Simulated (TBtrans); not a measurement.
# Transmission: Na chain with one C atom in line

The transmission of a Na chain with one C atom in line, at zero bias (PBE in SIESTA and TBtrans, DZP basis). The grey steps count the channels that the perfect lead has open at each energy, the most that could pass. Both spins are treated alike.

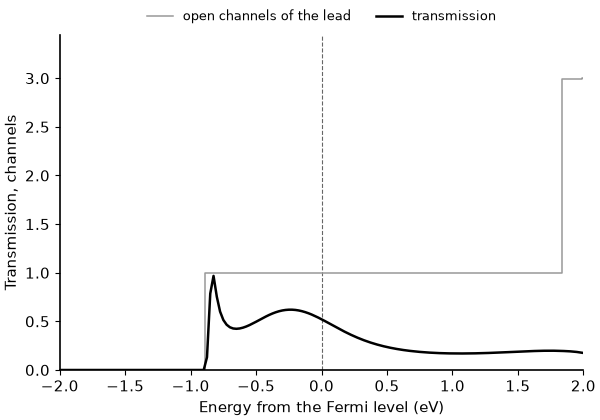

At the Fermi level the lead offers one channel for each spin, of which 0.522 gets through. That makes a conductance of 0.522 G₀ (G₀ = 2e²/h). The leads are straight, evenly spaced chains, which a free chain of such atoms needn't be.

Values given without a source come from calculations.

Cost of the run (TBtrans, transmission, PBE, Na10C, 11 atoms, k-mesh 1×1×2, basis DZP, transverse mesh 1×1): 0.76 s of wall time on 4 MPI ranks of Arm Neoverse V1, shared host. The earlier runs whose files it reads are not counted.
